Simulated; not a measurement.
# Layer-resolved density of states of Li(111)

The density of states of Li(111), projected onto the atoms of each layer (PBE, 12 × 12 k-points in the plane). Symbols along the top name the layers, the dashed line is the Fermi level. The brightest or darkest 1 % of values share one colour.

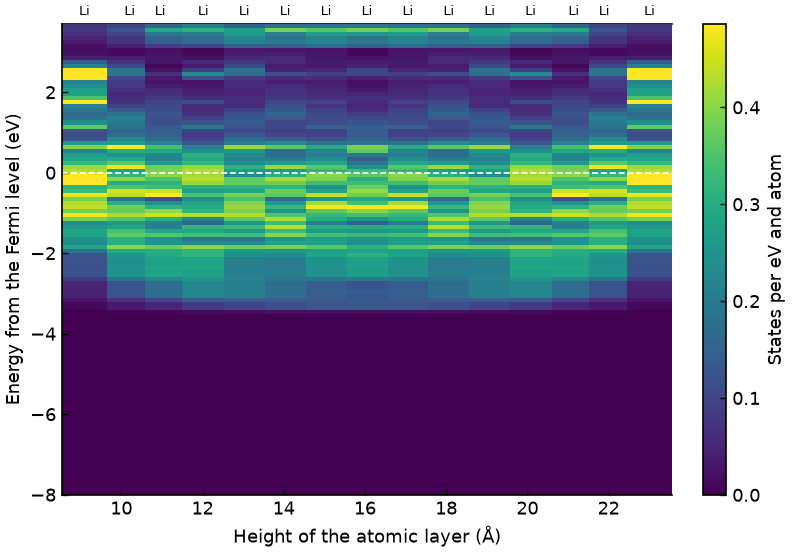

Within 1 eV of the Fermi level the lowest layer holds 0.37 states per eV and atom, the topmost 0.37 and the middle one 0.30. Of the filled states down to −8 eV, those at the surface spread less (root-mean-square width 0.76 eV) than those in the middle (0.92 eV), as atoms with fewer neighbours have narrower bands. Only some of the empty bands were computed, so the map stops below the last of them and may lack states near its top.

The run (SCF, bands and DOS, PBE, Li, 15 atoms, k-mesh 12×12×1, cutoff 420 eV) took 3 min on 2 threads of AMD EPYC 7R43 (Zen 3), shared host.
